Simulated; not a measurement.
# Fe(100) / 5 layers LiH / Fe(100): current against voltage, part 3 of 3

How does Fe(100) / 5 layers LiH / Fe(100) conduct as the bias rises, and where does the voltage fall?

unnamed code; plane-wave DFT, PBE+D3(BJ), PAW files, collinear spin; relaxation of a short slab with its lowest layers held; PAW set soft_1 (the session's first sound run).

So far. Step 2 (Relaxation of a short slab): The largest force component on a free atom ends at 0.020 eV/Å, under the tolerance of 0.03, after 25 steps. Step 3 (The bias sweep): The biased cycles converged, and the potential of a lead differs from one period to the next by at most 46 meV, within some hundredths of an eV as wanted.

**5. The sweep with antiparallel moments**

The upper electrode's moments are turned round and all else is kept, so that majority electrons of one side must enter minority states of the other.

e

This step: plane-wave DFT, PBE, PAW files, collinear spin; density and current solved under bias between two reservoirs (Landauer), middle relaxed in a short slab, bulk layers laid on; PAW set soft_1.

input.yaml reads:

```yaml
crystal:
  lattice:
    - [2.8665, 0.0, 0.0]
    - [0.0, 2.8665, 0.0]
    - [0.0, 0.0, 65.9702915515]
  atoms:
    - { symbol: Fe, position: [0.5, 0.5, 0.1061083684], spin: 3.0 }
    - { symbol: Fe, position: [0.0, 0.0, 0.1278340568], spin: 3.0 }
    - { symbol: Fe, position: [0.5, 0.5, 0.1495597453], spin: 3.0 }
    - { symbol: Fe, position: [0.0, 0.0, 0.1712854337], spin: 3.0 }
    - { symbol: Fe, position: [0.5, 0.5, 0.1930111221], spin: 3.0 }
    - { symbol: Fe, position: [0.0, 0.0, 0.2147368106], spin: 3.0 }
    - { symbol: Fe, position: [0.5, 0.5, 0.236462499], spin: 3.0 }
    - { symbol: Fe, position: [0.0, 0.0, 0.2581881874], spin: 3.0 }
    - { symbol: Fe, position: [0.5, 0.5, 0.2799138759], spin: 3.0 }
    - { symbol: Fe, position: [0.0, 0.0, 0.3016395643], spin: 3.0 }
    - { symbol: Fe, position: [0.5, 0.5, 0.3233652527], spin: 3.0 }
    - { symbol: Fe, position: [0.0, 0.0, 0.3450909412], spin: 3.0 }
    - { symbol: Fe, position: [0.5, 0.5, 0.3668166296], spin: 3.0 }
    - { symbol: Fe, position: [0.0, 0.0, 0.388542318], spin: 3.0 }
    - { symbol: Fe, position: [0.5, 0.5, 0.4112786855], spin: 3.0 }
    - { symbol: Fe, position: [0.0, 0.0, 0.4291852262], spin: 3.0 }
    - { symbol: H, position: [0.0, 0.0, 0.4537357175] }
    - { symbol: Li, position: [0.5, 0.5, 0.4533375365] }
    - { symbol: H, position: [0.5, 0.5, 0.4823068296] }
    - { symbol: Li, position: [0.0, 0.0, 0.4824976205] }
    - { symbol: H, position: [0.0, 0.0, 0.5113668909] }
    - { symbol: Li, position: [0.5, 0.5, 0.5113715912] }
    - { symbol: H, position: [0.5, 0.5, 0.5404294657] }
    - { symbol: Li, position: [0.0, 0.0, 0.5402424655] }
    - { symbol: H, position: [0.0, 0.0, 0.5689935343] }
    - { symbol: Li, position: [0.5, 0.5, 0.569396797] }
    - { symbol: Fe, position: [0.0, 0.0, 0.593546834], spin: -3.0 }
    - { symbol: Fe, position: [0.5, 0.5, 0.611457682], spin: -3.0 }
    - { symbol: Fe, position: [0.0, 0.0, 0.6331833704], spin: -3.0 }
    - { symbol: Fe, position: [0.5, 0.5, 0.6549090588], spin: -3.0 }
    - { symbol: Fe, position: [0.0, 0.0, 0.6766347473], spin: -3.0 }
    - { symbol: Fe, position: [0.5, 0.5, 0.6983604357], spin: -3.0 }
    - { symbol: Fe, position: [0.0, 0.0, 0.7200861241], spin: -3.0 }
    - { symbol: Fe, position: [0.5, 0.5, 0.7418118126], spin: -3.0 }
    - { symbol: Fe, position: [0.0, 0.0, 0.763537501], spin: -3.0 }
    - { symbol: Fe, position: [0.5, 0.5, 0.7852631894], spin: -3.0 }
    - { symbol: Fe, position: [0.0, 0.0, 0.8069888779], spin: -3.0 }
    - { symbol: Fe, position: [0.5, 0.5, 0.8287145663], spin: -3.0 }
    - { symbol: Fe, position: [0.0, 0.0, 0.8504402547], spin: -3.0 }
    - { symbol: Fe, position: [0.5, 0.5, 0.8721659432], spin: -3.0 }
    - { symbol: Fe, position: [0.0, 0.0, 0.8938916316], spin: -3.0 }
magnetization:
  spin_polarized: true
kpoints:
  mp_grid: { grid: [7, 7, 1] }
hamiltonian:
  xc: pbe
  pseudopotentials: { kind: paw, paw: { folder: soft_1 } }
scf:
  occupations: { method: fermi_dirac, width: 0.1 }
  max_iter: 80
output:
  current_voltage:
    leads: [[5, 7], [34, 36]]
    bias: [0.25, 0.5, 1.0]
    kmesh: [18, 18]
    de: 0.036
    electrode_ends: [15, 26]
  write_potential: true
  write_density: true
  volumetric_format: npy
```

Launch:

```sh
> dft run input.yaml --threads 4 --pin off --max-ram 15360MiB --backend cpu --events-out ev --progress --plain --runs-dir out
```

Numbers of over 12 decimals in the logs are rounded to 6 here.

Log:

```text
[...]
Crystal: 41 atoms, lattice volume = 542.066 Å³
Basis set: ecut = 420 eV, 10593 PW (Γ)
Bands: 366, of which v1, the nominal top of the filled ones, is band 258 counted from 1 (257 counted from 0)
Symmetry: 8 space group operations
[...]
k-points: 10 of 49
[...]
Starting moments: Σ|m| = 93 μB on 31 of 41 sites
[...]
SCF iter   1: F=—  HF=-140001.493748 eV  |F-HF|=—  |Δ(HF+E_count)|=         —  Δρ=7.93e-2 (↑7.93e-2 ↓7.82e-2)  dr2=3.15e2  dr2_m=1.94e1  M=2.251 μB ∫|m|=69.011 μB  β_m=0.30  ethr=3.10e-3  ⟨swp⟩=6.2  Hψ=29285  notcnv=0  defer=729
[...]
SCF iter  17: F=-139998.307431 eV  HF=-139998.307431 eV  |F-HF|=4.59e-8  |Δ(HF+E_count)|=   1.63e-8  Δρ=1.78e-6 (↑1.78e-6 ↓1.59e-6)  dr2=5.08e-8  dr2_m=5.57e-9  M=2.281 μB ∫|m|=71.592 μB  ethr=8.75e-12  ⟨swp⟩=12.9  Hψ=39229  notcnv=0
SCF 1 converged in 17 iterations: F = -139998.307431 eV  dr2 = 5.08e-8
[...]
bias +0 V, iteration  1: dr2 2.82e-1 eV, mean Fermi level 11.6485 eV
bias +0 V, iteration  2: dr2 1.40e-1 eV, mean Fermi level 11.6506 eV
bias +0 V, iteration  3: dr2 2.40e-3 eV, mean Fermi level 11.6481 eV
bias +0 V, iteration  4: dr2 4.89e-4 eV, mean Fermi level 11.6517 eV
bias +0 V, iteration  5: dr2 9.98e-4 eV, mean Fermi level 11.6501 eV
bias +0 V, iteration  6: dr2 7.84e-4 eV, mean Fermi level 11.6511 eV
bias +0 V, iteration  7: dr2 2.75e-4 eV, mean Fermi level 11.6502 eV
bias +0 V, iteration  8: dr2 6.51e-5 eV, mean Fermi level 11.6512 eV
bias +0 V, iteration  9: dr2 1.57e-4 eV, mean Fermi level 11.6510 eV
bias +0 V, iteration 10: dr2 9.56e-5 eV, mean Fermi level 11.6510 eV
bias +0 V, iteration 11: dr2 3.43e-5 eV, mean Fermi level 11.6508 eV
bias +0 V, iteration 12: dr2 4.83e-6 eV, mean Fermi level 11.6511 eV
bias +0 V, iteration 13: dr2 5.89e-7 eV, mean Fermi level 11.6509 eV
bias +0 V, iteration 14: dr2 1.56e-7 eV, mean Fermi level 11.6510 eV
bias +0 V, iteration 15: dr2 1.15e-7 eV, mean Fermi level 11.6510 eV
bias +0 V, iteration 16: dr2 3.00e-7 eV, mean Fermi level 11.6510 eV
bias +0 V, iteration 17: dr2 7.19e-8 eV, mean Fermi level 11.6510 eV
bias +0.25 V, iteration  1: dr2 3.77e2 eV, mean Fermi level 11.6563 eV
bias +0.25 V, iteration  2: dr2 8.84e1 eV, mean Fermi level 11.6477 eV
bias +0.25 V, iteration  3: dr2 7.67e0 eV, mean Fermi level 11.6463 eV
bias +0.25 V, iteration  4: dr2 5.51e-1 eV, mean Fermi level 11.6543 eV
bias +0.25 V, iteration  5: dr2 1.59e-1 eV, mean Fermi level 11.6447 eV
bias +0.25 V, iteration  6: dr2 9.21e-2 eV, mean Fermi level 11.6505 eV
bias +0.25 V, iteration  7: dr2 3.41e-1 eV, mean Fermi level 11.6425 eV
bias +0.25 V, iteration  8: dr2 9.30e-3 eV, mean Fermi level 11.6504 eV
bias +0.25 V, iteration  9: dr2 3.03e-2 eV, mean Fermi level 11.6484 eV
bias +0.25 V, iteration 10: dr2 8.86e-4 eV, mean Fermi level 11.6488 eV
bias +0.25 V, iteration 11: dr2 5.08e-4 eV, mean Fermi level 11.6482 eV
bias +0.25 V, iteration 12: dr2 2.34e-3 eV, mean Fermi level 11.6489 eV
bias +0.25 V, iteration 13: dr2 1.55e-3 eV, mean Fermi level 11.6480 eV
bias +0.25 V, iteration 14: dr2 5.15e-4 eV, mean Fermi level 11.6480 eV
bias +0.25 V, iteration 15: dr2 1.10e-4 eV, mean Fermi level 11.6484 eV
bias +0.25 V, iteration 16: dr2 4.03e-5 eV, mean Fermi level 11.6479 eV
bias +0.25 V, iteration 17: dr2 3.43e-5 eV, mean Fermi level 11.6482 eV
bias +0.25 V, iteration 18: dr2 1.82e-5 eV, mean Fermi level 11.6483 eV
bias +0.25 V, iteration 19: dr2 9.19e-6 eV, mean Fermi level 11.6483 eV
bias +0.25 V, iteration 20: dr2 1.01e-6 eV, mean Fermi level 11.6483 eV
bias +0.25 V, iteration 21: dr2 2.53e-7 eV, mean Fermi level 11.6483 eV
bias +0.25 V, iteration 22: dr2 7.13e-8 eV, mean Fermi level 11.6483 eV
bias +0.5 V, iteration  1: dr2 3.02e-5 eV, mean Fermi level 11.6455 eV
[...]
bias +1 V, iteration  3: dr2 5.90e-5 eV, mean Fermi level 11.6367 eV
bias +1 V, iteration  4: dr2 1.26e-5 eV, mean Fermi level 11.6361 eV
bias +1 V, iteration  5: dr2 1.57e-4 eV, mean Fermi level 11.6362 eV
bias +1 V, iteration  6: dr2 2.55e-5 eV, mean Fermi level 11.6362 eV
bias +1 V, iteration  7: dr2 3.72e-6 eV, mean Fermi level 11.6362 eV
bias +1 V, iteration  8: dr2 6.19e-6 eV, mean Fermi level 11.6361 eV
bias +1 V, iteration  9: dr2 6.52e-7 eV, mean Fermi level 11.6362 eV
bias +1 V, iteration 10: dr2 3.48e-7 eV, mean Fermi level 11.6362 eV
bias +1 V, iteration 11: dr2 8.85e-7 eV, mean Fermi level 11.6361 eV
bias +1 V, iteration 12: dr2 2.03e-6 eV, mean Fermi level 11.6361 eV
bias +1 V, iteration 13: dr2 3.21e-7 eV, mean Fermi level 11.6361 eV
bias +1 V, iteration 14: dr2 1.62e-8 eV, mean Fermi level 11.6361 eV
transmission: 451 of 4510 steps passed
transmission: 902 of 4510 steps passed
[...]
transmission: 5060 of 5060 steps passed
[...]
SCF converged after 17 iterations
Magnetization: 2.2813 μB (259.1406 up, 256.8594 down)
Absolute magnetization: 71.6332 μB (∫|ρ↑−ρ↓|, with the PAW one-centre terms)
[...]
Per-site moments (μB) at R_I (Å): [(2.983156, 1.024016), (2.415776, 1.024016), (2.412370, 1.024016), (2.294106, 1.024016), (2.295078, 1.024016), (2.276967, 1.024016), (2.275550, 1.024016), (2.274013, 1.024016), (2.273070, 1.024016), (2.280922, 1.024016), (2.263190, 1.024016), (2.303726, 1.024016), (2.322657, 1.024016), (2.414150, 1.024016), (2.051923, 0.967739), (0.427458, 0.668086), (-0.00615207, 0.668086), (-0.0057 [...]
Free energy (F): -139998.307431 eV
[...]
Internal energy: -139997.241312 eV  (E = F + TS)
E sigma→0 (E₀):  -139997.774372 eV
Entropy (-TS):   -1.066119 eV (-26.003 meV/atom)
Fermi energy:    11.644541 eV
[...]
--- Band table (eV; the first three rows and the last of 20) ---
  k-point 0 ↑: bands = [... 254 lower, 11.5068, 11.5146, 11.5381, 11.5381, 11.6093, 11.6664, 11.6742, 11.6742, ... 104 higher]
  k-point 1 ↑: bands = [... 254 lower, 11.4879, 11.5243, 11.5706, 11.5861, 11.6123, 11.6255, 11.6454, 11.6886, ... 104 higher]
  k-point 2 ↑: bands = [... 254 lower, 11.5135, 11.5198, 11.5208, 11.5394, 11.6770, 11.7153, 11.7168, 11.7780, ... 104 higher]
  k-point 9 ↓: bands = [... 254 lower, 11.6210, 11.7169, 11.7441, 12.2975, 12.5426, 12.6427, 12.7976, 12.8162, ... 104 higher]
--- Current–voltage curve ---
[...]
electrodes : end at 28.31 and 39.16 Å
  density    : 392 bands, filled at a thermal energy of 1.000e-1 eV; current at 300 K
[...]
+0.25     7.5859e-9           5.9633e-9            7.5408e-9      6.3780e-10     +0.250           1.81e-3           44.5   22
[...]
At 0 V the conductance is 3.1751e-8 S, 3.8641e11 S/m².
```

Wall time 53 min (4 threads of Intel Xeon Platinum 8375C at 2.90GHz (Ice Lake), shared host); peak memory 6.6 GiB; 3.2 h of CPU time.

This step gave:

| Property | Result |
| --- | --- |
| free energy | -139998.3074 eV |
| magnetization | 2.281 μB |
| conductance at 0 V | 3.86e11 S/m² |
| conductance at 0 V per cell | 4.10e-4 G₀ |
| current at 0.25 V | 7.59e-9 A |
| voltage drop at 0.25 V | 0.2499 V |
| current at 0.5 V | 2.16e-8 A |
| voltage drop at 0.5 V | 0.4997 V |
| current at 1 V | 9.84e-8 A |
| voltage drop at 1 V | 0.9989 V |
| I/V at the lowest positive bias, per cell | 3.92e-4 G₀ |

Cell area 8.217 Å². The current through one cell by bias:

| bias (V) | I (nA) | current ampere up (nA) | current_ampere down (nA) |
| --- | --- | --- | --- |
| 0.000 | 0 | 0 | 0 |
| 0.250 | 7.59 | 3.73 | 3.85 |
| 0.500 | 21.6 | 9.69 | 11.9 |
| 1.000 | 98.4 | 30.1 | 68.2 |

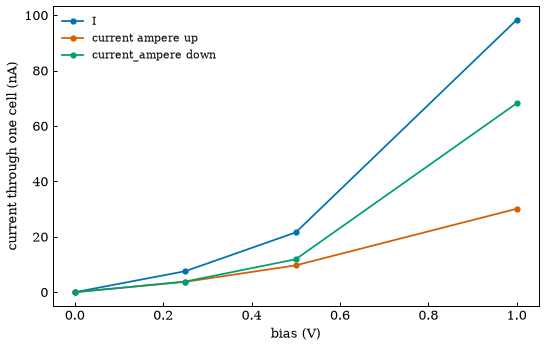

Current through one cell, plotted against bias.

Curves for up to five of the biases; the window between the two Fermi levels is ±V/2. Table of transmission per spin, zone mean, spin up by energy, zero at the mean Fermi level; read off at these points:

| energy (eV) | 0 V | 0.25 V | 0.5 V | 1 V |
| --- | --- | --- | --- | --- |
| -0.60 | - | - | - | 7.7e-5 |
| -0.40 | - | - | 1.3e-4 | 9.2e-5 |
| -0.20 | 1.8e-4 | 2.0e-4 | 2.9e-4 | 2.6e-4 |
| 0.00 | 4.0e-4 | 2.9e-4 | 4.1e-4 | 5.1e-4 |
| 0.14 | 9.1e-4 | 7.4e-4 | 5.7e-4 | 4.3e-4 |
| 0.20 | 8.6e-4 | 0.00101 | 0.00160 | 5.3e-4 |
| 0.25 | 9.2e-4 | 9.1e-4 | 9.7e-4 | 6.0e-4 |
| 0.36 | - | 0.00124 | 0.00103 | 0.00122 |
| 0.40 | - | - | 8.0e-4 | 0.00188 |
| 0.60 | - | - | - | 0.0150 |
| 0.76 | - | - | - | 0.0669 |

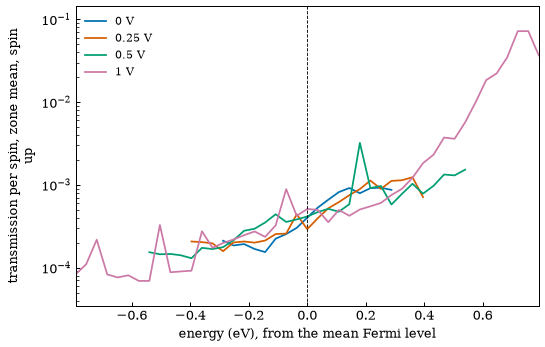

Transmission per spin, zone mean, spin up, plotted against energy.

Curves for up to five of the biases; the window between the two Fermi levels is ±V/2. Table of transmission per spin, zone mean, spin down by energy, zero at the mean Fermi level; read off at these points:

```
energy (eV)      0 V   0.25 V    0.5 V      1 V
      -0.70        -        -        -   1.4e-4
      -0.60        -        -        -   1.6e-4
      -0.50        -        -   7.5e-4   5.0e-4
      -0.40        -        -  0.00132   6.9e-4
      -0.30        -   2.4e-4   4.0e-4  0.00122
      -0.20   1.7e-4   3.2e-4   3.5e-4  0.00164
      -0.10   2.2e-4   3.3e-4   4.7e-4  0.00110
       0.00   3.8e-4   3.6e-4   3.2e-4  0.00152
       0.10   7.1e-4   4.5e-4   2.6e-4  0.00134
       0.14  0.00102   5.9e-4   3.3e-4  0.00174
       0.20   7.8e-4   3.7e-4   9.7e-4  0.00173
       0.30        -  0.00161  0.00261  0.00209
       0.36        -  0.00821  0.00315  0.00140
       0.40        -        -  0.00418  0.00163
       0.50        -        -  0.00611  0.00721
       0.60        -        -        -   0.0142
       0.65        -        -        -   0.0159
       0.70        -        -        -   0.0119
```

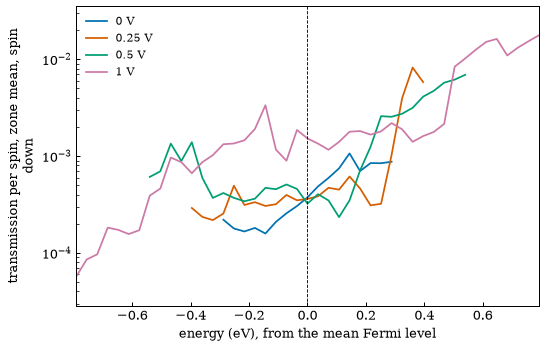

Transmission per spin, zone mean, spin down, plotted against energy.

The open channels of the leads at 0 V, zone mean by energy, zero at the Fermi level:

| energy (eV) | channels left up | channels_left down | channels right up | channels_right down |
| --- | --- | --- | --- | --- |
| -0.288 | 2.19 | 1.19 | 1.18 | 2.17 |
| -0.252 | 2.20 | 1.13 | 1.12 | 2.10 |
| -0.216 | 2.17 | 1.10 | 1.10 | 2.17 |
| -0.180 | 2.20 | 1.03 | 1.03 | 2.15 |
| -0.144 | 2.18 | 1.03 | 1.03 | 2.18 |
| -0.108 | 2.10 | 0.994 | 0.994 | 2.10 |
| -0.072 | 2.07 | 0.969 | 0.969 | 2.07 |
| -0.036 | 2.04 | 0.858 | 0.858 | 2.06 |
| 0.000 | 1.93 | 0.883 | 0.883 | 1.88 |
| 0.036 | 1.91 | 0.870 | 0.870 | 1.86 |
| 0.072 | 1.76 | 0.815 | 0.815 | 1.76 |
| 0.108 | 1.54 | 0.796 | 0.796 | 1.54 |
| 0.144 | 1.45 | 0.846 | 0.846 | 1.44 |
| 0.180 | 1.23 | 0.883 | 0.883 | 1.24 |
| 0.216 | 1.21 | 0.907 | 0.907 | 1.23 |
| 0.252 | 1.16 | 0.858 | 0.858 | 1.13 |
| 0.288 | 1.10 | 0.895 | 0.895 | 1.10 |

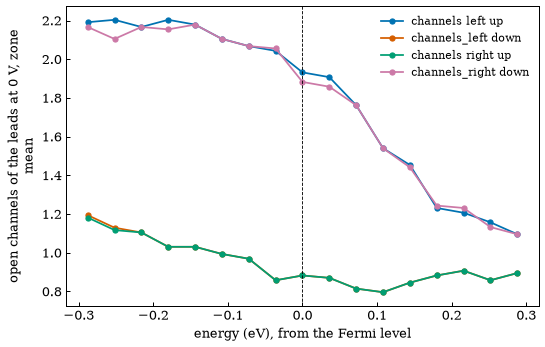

Open channels of the leads at 0 V, zone mean, plotted against energy.

Hartree potential energy less that at 0 V, planar mean against z:

```csv
z (Å),0.25 V (eV),0.5 V (eV),1 V (eV)
0,-0.00433,-0.00716,-0.0134
5,0.112,0.224,0.446
10,0.122,0.244,0.485
15,0.122,0.244,0.485
20,0.122,0.244,0.485
25,0.123,0.245,0.486
30,0.108,0.216,0.433
35,-0.0429,-0.0833,-0.145
40,-0.128,-0.256,-0.515
45,-0.128,-0.256,-0.515
50,-0.128,-0.256,-0.514
55,-0.128,-0.256,-0.514
60,-0.129,-0.258,-0.518
65,-0.0275,-0.0535,-0.106
```

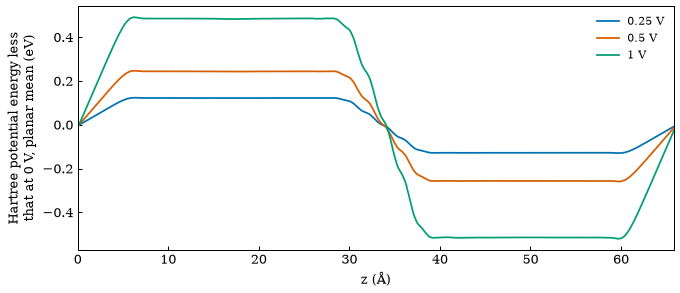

Hartree potential energy less that at 0 V, planar mean, plotted against z.

The conductance at 0 V is 3.9e11 S/m², 0.22 times the 1.8e12 S/m² of the last finished run.

**6. Differences of the sweep**

This step: plane-wave DFT, PBE, PAW files, collinear spin; density and current solved under bias between two reservoirs (Landauer), differences of the sweep; PAW set soft_1.

The dI/dV by differences by bias:

```
bias (V)  dI/dV by differences (G0 a cell)
   0.125                            3.9e-4
   0.375                            7.2e-4
   0.750                           0.00198
```

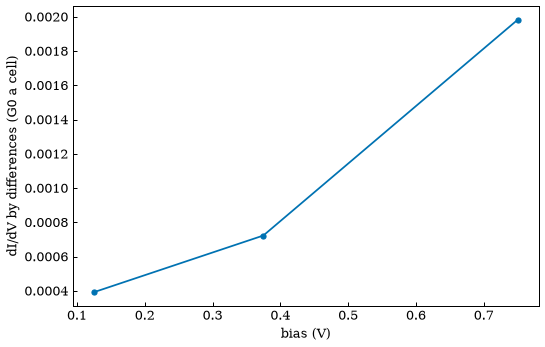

dI/dV by differences, plotted against bias.

**7. Magnetoresistance at zero bias**

o

This step: plane-wave DFT, PBE, PAW files, collinear spin; density and current solved under bias between two reservoirs (Landauer), middle relaxed in a short slab, bulk layers laid on; (parallel - antiparallel) / antiparallel; PAW set soft_1.

Numbers from this step:

```
parallel                 : 1.77e12
antiparallel             : 3.86e11
tunnel magnetoresistance : 359.3 %
```

The parallel state passes 4.59 times what the antiparallel one does.

**8. Magnetoresistance at 0.5 V**

Numbers from this step:

| Item | Value |
| --- | --- |
| parallel | 6.71e-8 |
| antiparallel | 2.16e-8 |
| tunnel magnetoresistance | 210.7 % |

The parallel state passes 3.11 times what the antiparallel one does.

**9. Magnetoresistance at 1 V**

Numbers from this step:

```yaml
parallel: 1.54e-7
antiparallel: 9.84e-8
tunnel_magnetoresistance: 56.40 %
```

The parallel state passes 1.56 times what the antiparallel one does.

**10. Summary of results**

```yaml
conductance_at_0_v_parallel_moments: 1.8e12 S/m²
current_density_at_0p25_v_parallel_moments: 3.72e11 A/m²
current_density_at_0p5_v_parallel_moments: 8.16e11 A/m²
current_density_at_1_v_parallel_moments: 1.87e12 A/m²
voltage_drop_at_1_v_parallel_moments: 0.999 V
tunnel_magnetoresistance_at_zero_bias: 359 %
tunnel_magnetoresistance_of_the_current_at_0p5_v: 211 %
tunnel_magnetoresistance_of_the_current_at_1_v: 56.4 %
```

In words: With parallel moments the junction passes 1.9e12 A/m² at 1 V and has a conductance of 1.8e12 S/m² at 0 V; the magnetoresistance at zero bias is 359 %. With 0.0019 G0 per surface cell the junction is in the tunnelling regime. 99.9 % of the bias falls between the cuts in the two leads at 1 V, the rest at the reservoirs. I/V changes by a factor of 1.3 from 0.25 to 1 V: the curve is superlinear. The program's estimate of what unresolved edges and levels may hide is 0.29 times the current at worst; it passes a fifth at 0.25 V, so those currents, and ratios taken from them, are uncertain by as much. On every other k-point the current of the parallel run differs by up to 17 % (at 0.25 V), so the mesh isn't converged. On every other k-point the current of the antiparallel run differs by up to 35 % (at 0.5 V), so the mesh isn't converged. There the estimate for unresolved edges and levels reaches 0.32 times the current. The magnetoresistance goes from 359 % at zero bias to 56 % at the largest bias. Spin flips, magnons and disorder, which lower it in experiments, are absent. A semilocal functional makes the barrier's gap too small, which is expected to leave the current too high. One magnetic start was tried for each arrangement, and the two spins conduct in parallel without mixing. The LiH is strained by -0.71 % in plane.

[Logs are printed without paths, hosts, clocks, repeated set-up lines and the standing remarks that a program may print on its own settings, such as how far it seeks lower states.]

[Hosts, paths, dates, database ids (printed as entryN), source tags and the programs' standing remarks are cut or masked in the printed files.]
